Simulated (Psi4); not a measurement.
# Interaction calculation, with input and output: SiNH5Cl (charge −1) (part 2 of 2)

SiNH5Cl, charge −1, SMILES [NH2-].[SiH3]Cl; B97-D3(BJ)/def2-SVPD, RKS (Psi4 1.11). The run did not end well.

Geometry of the input (Å):
```
N  0.3422  -0.2030  0.1687
H  0.1255  0.8012  0.1560
H  -0.4677  -0.5982  -0.3247
Si -2.8716  3.5892  -2.7874
Cl -1.1954  2.4029  -2.7695
H  -3.8958  2.9693  -1.9159
H  -3.3668  3.6829  -4.1797
H  -2.5042  4.9304  -2.2788
```

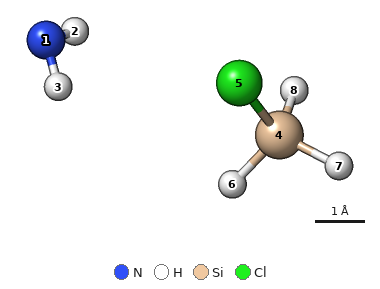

Fig. 1: The structure (ball-and-stick view, seen at a tilt; atoms are numbered from 1 in the order of the input).

What the program printed, continued:
```
  Basis Set: (DEF2-SVPD AUX)
    Blend: DEF2-UNIVERSAL-JKFIT
    Number of shells: 94
    Number of basis functions: 310
    Number of Cartesian functions: 370
    Spherical Harmonics?: true
    Max angular momentum: 4

  Cached 100.0% of DFT collocation blocks in 0.216 [GiB].

  Minimum eigenvalue in the overlap matrix is 5.2358684763E-04.
  Reciprocal condition number of the overlap matrix is 7.9504604236E-05.
    Using symmetric orthogonalization.

  ==> Pre-Iterations <==

  SCF Guess: Superposition of Atomic Densities via on-the-fly atomic UHF (no occupation information).

   -------------------------
    Irrep   Nso     Nmo
   -------------------------
     A         75      75
   -------------------------
    Total      75      75
   -------------------------

  ==> Iterations <==

                           Total Energy        Delta E     RMS |[F,P]|

   @DF-RKS iter SAD:  -751.11059976131810   -7.51111e+02   0.00000e+00
   @DF-RKS iter   1:  -751.27316020642706   -1.62560e-01   3.86675e-03 DIIS/ADIIS
   @DF-RKS iter   2:  -751.29077394484898   -1.76137e-02   3.35413e-03 DIIS/ADIIS
   @DF-RKS iter   3:  -751.32749177392975   -3.67178e-02   5.12926e-04 DIIS/ADIIS
   @DF-RKS iter   4:  -751.32854243663019   -1.05066e-03   7.65487e-05 DIIS
   @DF-RKS iter   5:  -751.32856443696949   -2.20003e-05   4.17703e-05 DIIS
   @DF-RKS iter   6:  -751.32857034750123   -5.91053e-06   5.85150e-06 DIIS
   @DF-RKS iter   7:  -751.32857048655580   -1.39055e-07   8.97854e-07 DIIS
  Energy and wave function converged.

  ==> Post-Iterations <==

   Electrons on quadrature grid:
      Ntotal   =   33.9999969496 ; deviation = -3.050e-06

    Final Occupation by Irrep:
              A
    DOCC [    17 ]
    NA   [    17 ]
    NB   [    17 ]

  @DF-RKS Final Energy:  -751.32857048655580

   => Energetics <=

    Nuclear Repulsion Energy =             86.3371016500981199
    One-Electron Energy =               -1209.9629224052378049
    Two-Electron Energy =                 422.6287756600037255
    DFT Exchange-Correlation Energy =     -50.3235502206723098
    Empirical Dispersion Energy =          -0.0079751707474402
    VV10 Nonlocal Energy =                  0.0000000000000000
    Total Energy =                       -751.3285704865558046

Computation Completed

Properties will be evaluated at   0.000000,   0.000000,   0.000000 [a0]

Properties computed using the SCF density matrix

 Multipole Moments:

 ------------------------------------------------------------------------------------
     Multipole            Electronic (a.u.)      Nuclear  (a.u.)        Total (a.u.)
 ------------------------------------------------------------------------------------

 L = 1.  Multiply by 2.5417464519 to convert [e a0] to [Debye]
 Dipole X            :        132.3987099         -132.8317028           -0.4329929
 Dipole Y            :       -193.7302395          194.0367573            0.3065178
 Dipole Z            :        178.5353657         -178.5400393           -0.0046736
 Magnitude           :                                                    0.5305260

 ------------------------------------------------------------------------------------

	total time  =          3 seconds =       0.05 minutes

    Psi4 run time: 0:00:02.53

    -----------------------------------------------------------------------
                               Psi4 1.11 release

    h
    h
    h

    -----------------------------------------------------------------------

    Memory:     1.5 GiB
    Threads:    1
                ecpint, einsums, f̶o̶r̶t̶e̶, gauxc, gcp, g̶d̶m̶a̶, geometric, g̶p̶u̶_̶d̶f̶c̶c̶,
                i̶n̶t̶e̶g̶r̶a̶t̶o̶r̶x̶x̶, i̶p̶i̶, libefp, m̶d̶i̶, m̶p̶2̶d̶, m̶r̶c̶c̶, ooo,
                o̶p̶e̶n̶f̶e̶r̶m̶i̶o̶n̶p̶s̶i̶4̶, pcmsolver, p̶s̶i̶4̶f̶o̶c̶k̶c̶i̶, p̶s̶i̶x̶a̶s̶,
                p̶y̶e̶i̶n̶s̶u̶m̶s̶, r̶e̶s̶p̶, s̶i̶m̶i̶n̶t̶, s̶n̶s̶m̶p̶2̶,
                v̶2̶r̶d̶m̶_̶c̶a̶s̶s̶c̶f̶

  ==> Geometry <==

    Molecular point group: c1
    Full point group: C1

    Geometry (in Bohr), charge = -1, multiplicity = 1:

       Center              X                  Y                   Z               Mass
    ------------   -----------------  -----------------  -----------------  -----------------
         N            0.646664280132    -0.383614403468     0.318796797365    14.003074004430
         H            0.237160628745     1.514048571717     0.294797275571     1.007825032230
         H           -0.883824908877    -1.130434168249    -0.613594072936     1.007825032230
         SI          -5.426499747342     6.782529420448    -5.267422602101    27.976926534650
         CL          -2.259073096679     4.540785112340    -5.233577607194    34.968852682000
         H           -7.362070628604     5.611239373367    -3.620526283765     1.007825032230
         H           -6.362235432885     6.959672347449    -7.898507183837     1.007825032230
         H           -4.732157677065     9.317086791696    -4.306270100171     1.007825032230

  Running in c1 symmetry.

  Rotational constants: A =      0.44340  B =      0.01199  C =      0.01175 [cm^-1]
  Rotational constants: A =  13292.71359  B =    359.57352  C =    352.21681 [MHz]
  Nuclear repulsion =  127.731179203821313

  Charge       = -1
  Multiplicity = 1
  Electrons    = 44
  Nalpha       = 22
  Nbeta        = 22

  ==> Primary Basis <==

  Basis Set: DEF2-SVPD
    Blend: DEF2-SVPD
    Number of shells: 49
    Number of basis functions: 111
    Number of Cartesian functions: 117
    Spherical Harmonics?: true
    Max angular momentum: 2

   => Molecular Quadrature <=

    Radial Scheme          =       TREUTLER
    Pruning Scheme         =           NONE
    Nuclear Scheme         =       TREUTLER

    Blocking Scheme        =         OCTREE
    BS radius alpha        =              1
    Pruning alpha          =              1
    Radial Points          =             75
    Spherical Points       =            302
    Total Points           =         175519
    Total Blocks           =           1368
    Max Points             =            256
    Max Functions          =            109
    Weights Tolerance      =       1.00E-15

  ==> Integral Setup <==

  DFHelper Memory: AOs need 0.040 GiB; user supplied 0.697 GiB.
  SCF_SUBTYPE=INCORE selected. In-core MEM_DF algorithm will be used.
  Using in-core AOs.

  ==> MemDFJK: Density-Fitted J/K Matrices <==

    J tasked:                   Yes
    K tasked:                    No
    wK tasked:                   No
    Memory [MiB]:               714
    Algorithm:                 Core
    Schwarz Cutoff:           1E-12
    Mask sparsity (%):       6.2008
    Fitting Condition:        1E-10

   => Auxiliary Basis Set <=

  Basis Set: (DEF2-SVPD AUX)
    Blend: DEF2-UNIVERSAL-JKFIT
    Number of shells: 131
    Number of basis functions: 423
    Number of Cartesian functions: 503
    Spherical Harmonics?: true
    Max angular momentum: 4

  Cached 100.0% of DFT collocation blocks in 0.420 [GiB].

  Minimum eigenvalue in the overlap matrix is 5.0375319011E-04.
  Reciprocal condition number of the overlap matrix is 7.6471740044E-05.
    Using symmetric orthogonalization.

  ==> Pre-Iterations <==

  SCF Guess: Superposition of Atomic Densities via on-the-fly atomic UHF (no occupation information).

   -------------------------
    Irrep   Nso     Nmo
   -------------------------
     A        111     111
   -------------------------
    Total     111     111
   -------------------------

  ==> Iterations <==

                           Total Energy        Delta E     RMS |[F,P]|

   @DF-RKS iter SAD:  -806.54836804405682   -8.06548e+02   0.00000e+00
   @DF-RKS iter   1:  -806.61647724245665   -6.81092e-02   9.12780e-03 DIIS/ADIIS
   @DF-RKS iter   2:  -796.96145682465010    9.65502e+00   1.52685e-02 DIIS/ADIIS
   @DF-RKS iter   3:  -804.36934695009325   -7.40789e+00   1.06993e-02 DIIS/ADIIS
   @DF-RKS iter   4:  -807.03462542996840   -2.66528e+00   3.56722e-03 DIIS/ADIIS
   @DF-RKS iter   5:  -807.10677110612971   -7.21457e-02   2.13904e-03 DIIS/ADIIS
   @DF-RKS iter   6:  -807.12774912479870   -2.09780e-02   1.87484e-03 DIIS/ADIIS
   @DF-RKS iter   7:  -806.26311468784513    8.64634e-01   6.14956e-03 DIIS/ADIIS
   @DF-RKS iter   8:  -807.15559121880528   -8.92477e-01   7.33161e-04 DIIS/ADIIS
   @DF-RKS iter   9:  -806.40262335476541    7.52968e-01   6.06948e-03 DIIS/ADIIS
   @DF-RKS iter  10:  -806.35515623133563    4.74671e-02   6.04270e-03 DIIS/ADIIS
   @DF-RKS iter  11:  -806.38219735656514   -2.70411e-02   6.09302e-03 DIIS/ADIIS
   @DF-RKS iter  12:  -806.32590037619354    5.62970e-02   6.00652e-03 DIIS/ADIIS
   @DF-RKS iter  13:  -806.34106654592995   -1.51662e-02   6.01439e-03 DIIS/ADIIS
   @DF-RKS iter  14:  -806.31019794947758    3.08686e-02   5.97734e-03 DIIS/ADIIS
   @DF-RKS iter  15:  -806.50908392954693   -1.98886e-01   6.21480e-03 DIIS/ADIIS
   @DF-RKS iter  16:  -806.29782423082179    2.11260e-01   6.05009e-03 DIIS/ADIIS
   @DF-RKS iter  17:  -806.31170880754223   -1.38846e-02   6.05428e-03 DIIS/ADIIS
   @DF-RKS iter  18:  -806.29897259721213    1.27362e-02   6.04610e-03 DIIS/ADIIS
   @DF-RKS iter  19:  -806.79483138807882   -4.95859e-01   7.03664e-03 DIIS/ADIIS
   @DF-RKS iter  20:  -807.10453964236206   -3.09708e-01   2.34197e-03 DIIS/ADIIS
   @DF-RKS iter  21:  -806.61299990154987    4.91540e-01   6.16969e-03 DIIS/ADIIS
   @DF-RKS iter  22:  -807.16288628811435   -5.49886e-01   1.71720e-04 DIIS/ADIIS
   @DF-RKS iter  23:  -806.94863830872691    2.14248e-01   4.33790e-03 DIIS/ADIIS
   @DF-RKS iter  24:  -807.15008910785252   -2.01451e-01   9.34845e-04 DIIS/ADIIS
   @DF-RKS iter  25:  -807.11710018668941    3.29889e-02   2.02268e-03 DIIS/ADIIS
   @DF-RKS iter  26:  -807.16351588615476   -4.64157e-02   3.29369e-05 DIIS
   @DF-RKS iter  27:  -807.15493818194432    8.57770e-03   8.27009e-04 DIIS/ADIIS
   @DF-RKS iter  28:  -807.16352615198036   -8.58797e-03   5.41947e-06 DIIS
   @DF-RKS iter  29:  -807.16350029238617    2.58596e-05   4.32252e-05 DIIS
   @DF-RKS iter  30:  -807.16352102868279   -2.07363e-05   2.02915e-05 DIIS
   @DF-RKS iter  31:  -807.16352488069265   -3.85201e-06   1.17082e-05 DIIS
   @DF-RKS iter  32:  -807.16352673279118   -1.85210e-06   1.72243e-06 DIIS
   @DF-RKS iter  33:  -807.16352677186239   -3.90712e-08   3.73206e-07 DIIS
  Energy and wave function converged.

  ==> Post-Iterations <==

   Electrons on quadrature grid:
      Ntotal   =   43.9999890770 ; deviation = -1.092e-05

    Orbital Energies [Eh]
    ---------------------

    Doubly Occupied:

       1A   -100.499520     2A    -65.321739     3A    -13.716686
       4A     -9.101993     5A     -6.943863     6A     -6.936924
       7A     -6.936810     8A     -5.019891     9A     -3.442228
      10A     -3.438732    11A     -3.438585    12A     -0.630552
      13A     -0.454169    14A     -0.375970    15A     -0.231457
      16A     -0.225795    17A     -0.224304    18A     -0.157098
      19A     -0.155805    20A     -0.134123    21A      0.004311
      22A      0.069733

    Virtual:

      23A      0.076408    24A      0.099740    25A      0.125789
      26A      0.128332    27A      0.160948    28A      0.169204
      29A      0.173744    30A      0.204901    31A      0.207101
      32A      0.207795    33A      0.228867    34A      0.246682
      35A      0.257062    36A      0.275715    37A      0.291355
      38A      0.309792    39A      0.318931    40A      0.329855
      41A      0.350600    42A      0.360685    43A      0.362643
      44A      0.375115    45A      0.378598    46A      0.383577
      47A      0.391227    48A      0.395924    49A      0.409462
      50A      0.415840    51A      0.425207    52A      0.445493
      53A      0.453735    54A      0.468524    55A      0.489223
      56A      0.504652    57A      0.509798    58A      0.521030
      59A      0.556947    60A      0.581425    61A      0.602244
      62A      0.618783    63A      0.658398    64A      0.691344
      65A      0.694662    66A      0.726288    67A      0.742194
      68A      0.744029    69A      0.778529    70A      0.816330
      71A      0.819463    72A      0.826227    73A      0.831112
      74A      0.949315    75A      1.005515    76A      1.019689
      77A      1.034152    78A      1.059113    79A      1.086807
      80A      1.106487    81A      1.123239    82A      1.135630
      83A      1.161980    84A      1.200256    85A      1.229430
      86A      1.246766    87A      1.262144    88A      1.266510
      89A      1.405957    90A      1.545650    91A      1.577114
      92A      1.624723    93A      1.725947    94A      1.731803
      95A      1.791158    96A      1.829143    97A      1.917977
      98A      1.918559    99A      1.939677   100A      1.992218
     101A      2.068333   102A      2.074020   103A      2.288613
     104A      2.293897   105A      2.295037   106A      2.351975
     107A      2.724384   108A      2.821291   109A      2.990187
     110A      3.310919   111A      3.676581

    Final Occupation by Irrep:
              A
    DOCC [    22 ]
    NA   [    22 ]
    NB   [    22 ]

  @DF-RKS Final Energy:  -807.16352677186239

   => Energetics <=

    Nuclear Repulsion Energy =            127.7311792038213127
    One-Electron Energy =               -1374.8221875742224256
    Two-Electron Energy =                 498.0130540458793007
    DFT Exchange-Correlation Energy =     -58.0751182114413282
    Empirical Dispersion Energy =          -0.0104542358991689
    VV10 Nonlocal Energy =                  0.0000000000000000
    Total Energy =                       -807.1635267718623936

Computation Completed

Properties will be evaluated at   0.000000,   0.000000,   0.000000 [a0]

Properties computed using the SCF density matrix

 Multipole Moments:

 ------------------------------------------------------------------------------------
     Multipole            Electronic (a.u.)      Nuclear  (a.u.)        Total (a.u.)
 ------------------------------------------------------------------------------------

 L = 1.  Multiply by 2.5417464519 to convert [e a0] to [Debye]
 Dipole X            :        129.2400098         -128.9517172            0.2882926
 Dipole Y            :       -192.8571378          191.7350709           -1.1220669
 Dipole Z            :        177.7724475         -176.6272585            1.1451890
 Magnitude           :                                                    1.6289888

 ------------------------------------------------------------------------------------

	total time  =         15 seconds =       0.25 minutes

    Psi4 run time: 0:00:15.15

[set-up sections that repeat, and orbital energies of the middle runs, are left out above]
```

What the run reported:

| quantity | value |
| --- | --- |
| outcome | not converged |
| wall time | 65 s |
| peak memory | 0.7 GiB |

Diagnosis:

The run did not converge: “psi4.driver.p4util.exceptions.SCFConvergenceError: Could not converge SCF” Its last values aren't those of a finished run.

Hardware used: one thread of AMD EPYC 7B13 (Zen 3). The host was shared with other jobs.
